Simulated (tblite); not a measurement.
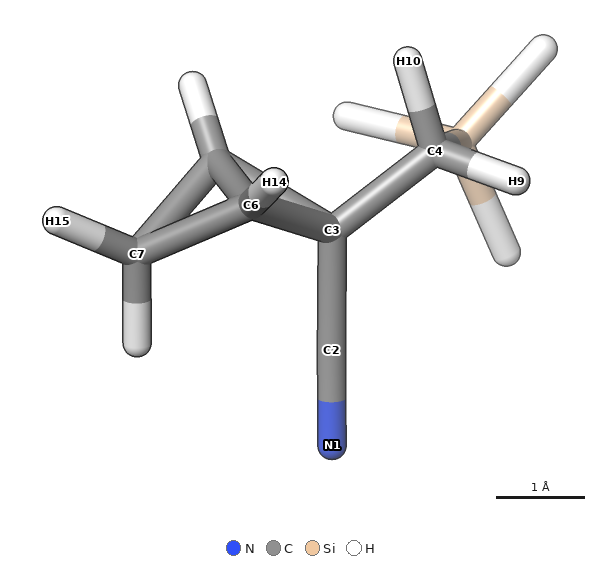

*The starting structure (stick view, seen at a tilt; atoms are numbered from 1 in the order of the input).*

Bond lengths as drawn: C–C 1.40 to 1.56 Å, C–H 1.03 to 1.12 Å, C–N 1.16 Å, C–Si 1.86 Å and H–Si 1.46 to 1.49 Å.

# Run report: C₆H₉NSi, geometry relaxation (part 1 of 4)

- system: C₆H₉NSi
- method: GFN2-xTB geometry optimisation, gas phase (tblite 0.8.0)

It belongs to a series of runs on one base structure; here: constitutional isomer.

Input
```
{"job": {"kind": "relax", "xc": "GFN2-xTB", "basis": "xTB"}, "charge": 0, "multiplicity": 1}
N      0.028000    -2.792800    -0.845600
C     -0.067300    -1.695100    -0.497300
C     -0.174300    -0.326400    -0.047700
C      0.973800     0.394300     0.582700
Si     2.366600     0.383500    -0.657000
C     -1.622000     0.133800     0.324600
C     -2.324500    -0.253200    -0.986800
C     -1.068300     0.645700    -0.849600
H      1.320600    -0.054100     1.531500
H      0.674900     1.472000     0.696300
H      1.896100     0.840900    -1.993400
H      2.965900    -0.949800    -0.808400
H      3.383600     1.302900    -0.141500
H     -2.001900     0.395800     1.247600
H     -3.303200     0.269700    -1.139200
H     -2.204700    -1.274700    -1.350800
H     -0.850200     1.519500    -1.346400
```

The first line tells a small driver script what to run in tblite; the rest is the geometry in Å.

Hardware: 1 CPU thread, shared host.

Run as:
```bash
OMP_NUM_THREADS=1 python <driver script> task.json out
```

The program's output
```
step      E/eV     max force
  0    -597.24778    2.597
  1    -597.55764    2.315
  2    -597.54296    5.704
  3    -597.71186    0.940
  4    -597.73280    0.472
  5    -597.74690    0.295
  6    -597.76825    0.265
  7    -597.77267    0.270
  8    -597.78441    0.226
  9    -597.79017    0.200
 10    -597.79644    0.204
 11    -597.80204    0.201
 12    -597.80806    0.262
 13    -597.81258    0.230
 14    -597.81591    0.136
 15    -597.81842    0.130
 16    -597.82061    0.129
 17    -597.82255    0.113
 18    -597.82439    0.100
 19    -597.82620    0.100
 20    -597.82780    0.098
 21    -597.82902    0.097
 22    -597.82989    0.075
 23    -597.83065    0.072
 24    -597.83142    0.056
 25    -597.83201    0.048
 26    -597.83235    0.038
 27    -597.83258    0.041
 28    -597.83284    0.043
 29    -597.83316    0.039
 30    -597.83351    0.044
 31    -597.83385    0.046
 32    -597.83418    0.042
 33    -597.83450    0.050
 34    -597.83481    0.047
 35    -597.83508    0.040
 36    -597.83536    0.035
 37    -597.83569    0.044
 38    -597.83605    0.039
 39    -597.83634    0.037
 40    -597.83651    0.029
 41    -597.83665    0.026
 42    -597.83680    0.026
 43    -597.83697    0.039
 44    -597.83715    0.045
 45    -597.83731    0.034
 46    -597.83744    0.031
 47    -597.83759    0.033
 48    -597.83775    0.035
 49    -597.83788    0.030
 50    -597.83797    0.020
 51    -597.83802    0.021
 52    -597.83808    0.021
 53    -597.83814    0.023
 54    -597.83823    0.026
 55    -597.83833    0.029
 56    -597.83844    0.027
 57    -597.83855    0.027
 58    -597.83865    0.025
 59    -597.83872    0.021
 60    -597.83879    0.023
 61    -597.83888    0.030
 62    -597.83903    0.046
 63    -597.83927    0.053
 64    -597.83956    0.045
 65    -597.83982    0.038
 66    -597.84004    0.038
 67    -597.84026    0.038
 68    -597.84049    0.035
 69    -597.84066    0.026
 70    -597.84079    0.026
 71    -597.84092    0.029
 72    -597.84109    0.035
 73    -597.84129    0.033
 74    -597.84143    0.041
 75    -597.84153    0.025
 76    -597.84165    0.026
 77    -597.84196    0.036
 78    -597.84221    0.038
 79    -597.84256    0.035
 80    -597.84280    0.037
 81    -597.84305    0.036
 82    -597.84332    0.033
 83    -597.84360    0.029
 84    -597.84376    0.030
 85    -597.84382    0.036
 86    -597.84392    0.022
 87    -597.84399    0.016
 88    -597.84409    0.016
 89    -597.84413    0.014
 90    -597.84418    0.014
 91    -597.84423    0.018
 92    -597.84429    0.018
 93    -597.84433    0.014
 94    -597.84436    0.010
```

Trajectory as extended XYZ (Å, eV, eV/Å), 47 of the 95 frames kept, from step=0 to step=94
```
17
Properties=species:S:1:pos:R:3:forces:R:3 step=0 energy=-597.24778
N     0.0280   -2.7928   -0.8456   -0.1270   1.1790   0.4220
C    -0.0673   -1.6951   -0.4973    0.4290  -0.1610  -0.0570
C    -0.1743   -0.3264   -0.0477   -2.2920   0.0860  -0.5750
C     0.9738    0.3943    0.5827   -0.0380   0.3930   0.3790
Si    2.3666    0.3835   -0.6570    1.1760  -0.0020  -0.9930
C    -1.6220    0.1338    0.3246   -0.1200  -2.0730   0.3220
C    -2.3245   -0.2532   -0.9868    0.8400   1.0540   1.1120
C    -1.0683    0.6457   -0.8496   -0.2750  -1.7690  -1.8810
H     1.3206   -0.0541    1.5315   -0.4590   0.3860  -0.2540
H     0.6749    1.4720    0.6963    0.1500  -1.0340   0.4660
H     1.8961    0.8409   -1.9934    0.0730  -0.0910   0.4150
H     2.9659   -0.9498   -0.8084   -0.1450   0.1180   0.0430
H     3.3836    1.3029   -0.1415    0.0260   0.0330  -0.0510
H    -2.0019    0.3958    1.2476   -0.4950   0.6040   1.2990
H    -3.3032    0.2697   -1.1392    1.1000  -0.6910  -0.0700
H    -2.2047   -1.2747   -1.3508   -0.2880   0.5030   0.0140
H    -0.8502    1.5195   -1.3464    0.4450   1.4640  -0.5900
17
Properties=species:S:1:pos:R:3:forces:R:3 step=2 energy=-597.54296
N     0.0277   -2.7899   -0.8424   -0.2600   4.9280   1.5950
C    -0.0549   -1.6539   -0.4847    0.5260  -5.4180  -1.7030
C    -0.2455   -0.3248   -0.0645    0.9300   0.9440   0.5130
C     0.9675    0.3993    0.5818   -0.1920  -0.7140  -0.9910
Si    2.4072    0.3840   -0.6904   -0.1430   0.0160   0.2720
C    -1.6312    0.0614    0.3517   -0.1600   0.4660  -0.0070
C    -2.3002   -0.2298   -0.9526   -0.4430  -0.8470  -0.2430
C    -1.0747    0.5979   -0.9297   -0.0430   0.4560   0.2100
H     1.3009   -0.0395    1.5233   -0.3200   0.0270  -0.0540
H     0.6795    1.4347    0.7178   -0.1240   0.0870   0.3930
H     1.8988    0.8379   -1.9784   -0.0220   0.0700  -0.0900
H     2.9612   -0.9476   -0.8071    0.0760  -0.2280  -0.0250
H     3.3868    1.3057   -0.1434    0.2170   0.1630  -0.0040
H    -2.0169    0.4183    1.2886    0.1490   0.1470  -0.2140
H    -3.2590    0.2436   -1.1417    0.1340  -0.0040  -0.0290
H    -2.2182   -1.2485   -1.3485   -0.2220   0.3020   0.0380
H    -0.8361    1.5632   -1.3607   -0.1010  -0.3980   0.3390
17
Properties=species:S:1:pos:R:3:forces:R:3 step=4 energy=-597.73280
N     0.0284   -2.7655   -0.8338    0.0940  -0.0670   0.0220
C    -0.0518   -1.6760   -0.4917    0.0520   0.4490   0.1350
C    -0.2301   -0.3154   -0.0595    0.0720  -0.1270  -0.1320
C     0.9649    0.3869    0.5641    0.0200  -0.0070  -0.1690
Si    2.4042    0.3843   -0.6847    0.1230  -0.0100  -0.0050
C    -1.6302    0.0710    0.3449   -0.0780   0.1590   0.3500
C    -2.3051   -0.2422   -0.9543   -0.1420  -0.2200  -0.0040
C    -1.0783    0.6004   -0.9195    0.0280   0.2220  -0.1090
H     1.2936   -0.0390    1.5205   -0.3110   0.0120  -0.2060
H     0.6775    1.4345    0.7256   -0.0060  -0.2660   0.2400
H     1.8986    0.8394   -1.9803    0.0190   0.0340   0.0040
H     2.9629   -0.9524   -0.8077    0.0300  -0.1060  -0.0120
H     3.3914    1.3091   -0.1436    0.1330   0.0930  -0.0210
H    -2.0143    0.4224    1.2846    0.1120   0.1450  -0.2050
H    -3.2574    0.2438   -1.1425    0.1140  -0.0460  -0.0330
H    -2.2228   -1.2459   -1.3492   -0.1720  -0.0640  -0.0770
H    -0.8383    1.5566   -1.3538   -0.0870  -0.2000   0.2220
17
Properties=species:S:1:pos:R:3:forces:R:3 step=6 energy=-597.76825
N     0.0366   -2.7506   -0.8245    0.1120  -0.0070   0.0450
C    -0.0439   -1.6586   -0.4871    0.0090  -0.1400  -0.0760
C    -0.2299   -0.3112   -0.0686   -0.0480   0.1400  -0.0130
C     0.9654    0.3802    0.5421    0.0520   0.1210   0.0960
Si    2.4184    0.3838   -0.6861    0.1260   0.0000  -0.0430
C    -1.6298    0.0765    0.3502    0.0000  -0.0550   0.0340
C    -2.3083   -0.2555   -0.9451   -0.0220   0.0070  -0.0300
C    -1.0863    0.5968   -0.9200   -0.0330  -0.0110  -0.0590
H     1.2626   -0.0385    1.5022   -0.0630  -0.2570   0.0050
H     0.6755    1.4107    0.7515   -0.0430   0.0700   0.0380
H     1.9007    0.8427   -1.9792    0.0610   0.0150   0.0310
H     2.9657   -0.9631   -0.8089    0.0140   0.0000  -0.0020
H     3.4051    1.3185   -0.1461    0.0520   0.0020  -0.0480
H    -2.0084    0.4429    1.2786    0.0400   0.1730  -0.0020
H    -3.2463    0.2384   -1.1467   -0.1360   0.0440  -0.0110
H    -2.2405   -1.2507   -1.3562   -0.0600  -0.1640   0.0030
H    -0.8436    1.5496   -1.3373   -0.0630   0.0630   0.0300
17
Properties=species:S:1:pos:R:3:forces:R:3 step=8 energy=-597.78441
N     0.0526   -2.7471   -0.8161    0.1030   0.0020   0.0400
C    -0.0392   -1.6531   -0.4888   -0.0060  -0.0370  -0.0350
C    -0.2305   -0.3002   -0.0759    0.0380  -0.0870  -0.0370
C     0.9700    0.3848    0.5363   -0.0270  -0.0340   0.0900
Si    2.4360    0.3838   -0.6889   -0.0650   0.0220   0.0780
C    -1.6304    0.0760    0.3539   -0.0480  -0.0560  -0.1480
C    -2.3140   -0.2642   -0.9430   -0.0610   0.0300  -0.0280
C    -1.0949    0.5937   -0.9244   -0.0530  -0.0610  -0.0390
H     1.2388   -0.0624    1.4917    0.0640  -0.2160   0.0170
H     0.6707    1.4048    0.7708    0.0200   0.1620  -0.0060
H     1.9078    0.8461   -1.9761    0.0740   0.0110   0.0100
H     2.9691   -0.9697   -0.8098    0.0210   0.0290   0.0030
H     3.4188    1.3245   -0.1520    0.0560  -0.0180  -0.0420
H    -2.0010    0.4712    1.2743    0.0290   0.1060  -0.0150
H    -3.2511    0.2383   -1.1496   -0.0450  -0.0440   0.0420
H    -2.2566   -1.2661   -1.3586   -0.0150   0.0660   0.1270
H    -0.8531    1.5515   -1.3248   -0.0850   0.1240  -0.0570
17
Properties=species:S:1:pos:R:3:forces:R:3 step=10 energy=-597.79644
N     0.0735   -2.7476   -0.8075    0.0750   0.0050   0.0260
C    -0.0361   -1.6515   -0.4929    0.0320   0.0560   0.0150
C    -0.2296   -0.2954   -0.0841   -0.0390  -0.0710  -0.0410
C     0.9718    0.3887    0.5406   -0.1230  -0.1290   0.0070
Si    2.4460    0.3851   -0.6858   -0.1530   0.0190   0.1340
C    -1.6342    0.0730    0.3509   -0.0150   0.0370  -0.0860
C    -2.3231   -0.2687   -0.9446   -0.0220   0.0480   0.0330
C    -1.1034    0.5907   -0.9317    0.0130   0.0070  -0.0550
H     1.2250   -0.0981    1.4847    0.0810  -0.0250  -0.0430
H     0.6686    1.4108    0.7846    0.1010  -0.0450   0.0110
H     1.9191    0.8497   -1.9727    0.0640   0.0090   0.0070
H     2.9731   -0.9722   -0.8102    0.0110   0.0610   0.0170
H     3.4333    1.3274   -0.1600    0.0470  -0.0300  -0.0230
H    -1.9919    0.5005    1.2670    0.0470  -0.0110  -0.1290
H    -3.2611    0.2365   -1.1490    0.0010  -0.0820   0.0520
H    -2.2702   -1.2766   -1.3521   -0.0020   0.1490   0.1310
H    -0.8679    1.5596   -1.3182   -0.1180   0.0020  -0.0560
17
Properties=species:S:1:pos:R:3:forces:R:3 step=12 energy=-597.80806
N     0.0981   -2.7475   -0.7978    0.0560   0.0040   0.0120
C    -0.0310   -1.6499   -0.4969    0.0390   0.0210   0.0150
C    -0.2332   -0.2947   -0.0938   -0.0840   0.0500  -0.0070
C     0.9646    0.3839    0.5470   -0.0510  -0.0820  -0.0700
Si    2.4437    0.3877   -0.6736   -0.0470   0.0050   0.0310
C    -1.6380    0.0728    0.3421    0.0560   0.1090   0.0580
C    -2.3325   -0.2676   -0.9440    0.0110   0.0440   0.0340
C    -1.1095    0.5888   -0.9433    0.0340   0.0650  -0.0670
H     1.2205   -0.1330    1.4763    0.0220   0.1050  -0.0500
H     0.6744    1.4132    0.7966    0.0850  -0.2420   0.0510
H     1.9345    0.8534   -1.9687    0.0360   0.0050   0.0360
H     2.9773   -0.9684   -0.8089   -0.0150   0.0860   0.0390
H     3.4488    1.3267   -0.1689   -0.0170  -0.0570   0.0080
H    -1.9805    0.5255    1.2512    0.0120  -0.0430  -0.0860
H    -3.2724    0.2296   -1.1443   -0.0570  -0.0080   0.0310
H    -2.2815   -1.2763   -1.3361    0.0100   0.0040   0.0270
H    -0.8903    1.5678   -1.3180   -0.0910  -0.0680  -0.0610
17
Properties=species:S:1:pos:R:3:forces:R:3 step=14 energy=-597.81591
N     0.1195   -2.7448   -0.7892    0.0550   0.0090   0.0060
C    -0.0249   -1.6464   -0.4984   -0.0150  -0.0500  -0.0150
C    -0.2399   -0.2923   -0.1019    0.0030   0.0390  -0.0090
C     0.9571    0.3736    0.5448    0.0900  -0.0110  -0.0410
Si    2.4401    0.3901   -0.6636    0.0650   0.0030  -0.0800
C    -1.6374    0.0788    0.3365    0.0250   0.0730   0.0260
C    -2.3386   -0.2647   -0.9406   -0.0180   0.0050  -0.0140
C    -1.1138    0.5887   -0.9550   -0.0210   0.0240  -0.0210
H     1.2170   -0.1506    1.4666    0.0060   0.0380   0.0070
H     0.6834    1.3992    0.8103   -0.0060  -0.1250   0.0540
H     1.9475    0.8567   -1.9636    0.0010   0.0160   0.0230
H     2.9795   -0.9611   -0.8055   -0.0100   0.0420   0.0450
H     3.4592    1.3230   -0.1745   -0.0570  -0.0550   0.0460
H    -1.9724    0.5424    1.2370   -0.0410   0.0180   0.0730
H    -3.2821    0.2235   -1.1389   -0.0790   0.0490   0.0280
H    -2.2898   -1.2747   -1.3230    0.0250  -0.0800  -0.0190
H    -0.9115    1.5709   -1.3222   -0.0250   0.0060  -0.1110
17
Properties=species:S:1:pos:R:3:forces:R:3 step=16 energy=-597.82061
N     0.1375   -2.7429   -0.7832    0.0450   0.0180   0.0060
C    -0.0220   -1.6447   -0.4996   -0.0480  -0.0370  -0.0220
C    -0.2432   -0.2887   -0.1085    0.0370  -0.0190  -0.0260
C     0.9585    0.3655    0.5393    0.0700  -0.0040   0.0090
Si    2.4428    0.3918   -0.6626    0.0430   0.0010  -0.0620
C    -1.6359    0.0877    0.3344   -0.0350   0.0210  -0.0420
C    -2.3442   -0.2639   -0.9387   -0.0280  -0.0170   0.0010
C    -1.1188    0.5899   -0.9635   -0.0490  -0.0050   0.0240
H     1.2136   -0.1600    1.4599    0.0370  -0.0580   0.0230
H     0.6882    1.3820    0.8243   -0.0440   0.0540   0.0260
H     1.9557    0.8603   -1.9593   -0.0280   0.0390  -0.0430
H     2.9808   -0.9552   -0.8003    0.0270  -0.0480   0.0260
H     3.4632    1.3180   -0.1745   -0.0170  -0.0030   0.0800
H    -1.9696    0.5557    1.2328   -0.0330   0.0210   0.0820
H    -3.2922    0.2223   -1.1336    0.0010   0.0120   0.0350
H    -2.2946   -1.2786   -1.3161    0.0130   0.0020   0.0100
H    -0.9267    1.5730   -1.3317    0.0100   0.0220  -0.1270
17
Properties=species:S:1:pos:R:3:forces:R:3 step=18 energy=-597.82439
N     0.1543   -2.7427   -0.7794    0.0170   0.0290   0.0060
C    -0.0239   -1.6457   -0.5020   -0.0270   0.0270  -0.0090
C    -0.2440   -0.2867   -0.1146   -0.0210  -0.0040  -0.0040
C     0.9639    0.3598    0.5371   -0.0520   0.0060   0.0180
Si    2.4468    0.3930   -0.6664   -0.0120  -0.0110   0.0000
C    -1.6367    0.0972    0.3319   -0.0170  -0.0010  -0.0060
C    -2.3501   -0.2634   -0.9377    0.0080  -0.0020   0.0450
C    -1.1245    0.5929   -0.9687   -0.0180   0.0120   0.0250
H     1.2162   -0.1705    1.4572    0.0360  -0.0720  -0.0320
H     0.6893    1.3719    0.8350   -0.0190   0.0650  -0.0080
H     1.9596    0.8659   -1.9594   -0.0310   0.0430  -0.0700
H     2.9835   -0.9530   -0.7942    0.0440  -0.0870  -0.0020
H     3.4636    1.3130   -0.1679    0.0250   0.0420   0.0860
H    -1.9700    0.5647    1.2343    0.0080  -0.0230  -0.0120
H    -3.3013    0.2228   -1.1266    0.0590  -0.0360   0.0190
H    -2.2959   -1.2816   -1.3098   -0.0190   0.0640   0.0260
H    -0.9378    1.5746   -1.3497    0.0180  -0.0520  -0.0830
```

Cost: the GFN2-xTB geometry optimisation behind this (17 atoms in its input) needed 0.65 s of wall time on one thread of Arm Neoverse V1, with a peak memory of 0.18 GiB. The machine was shared, so the time is rough.
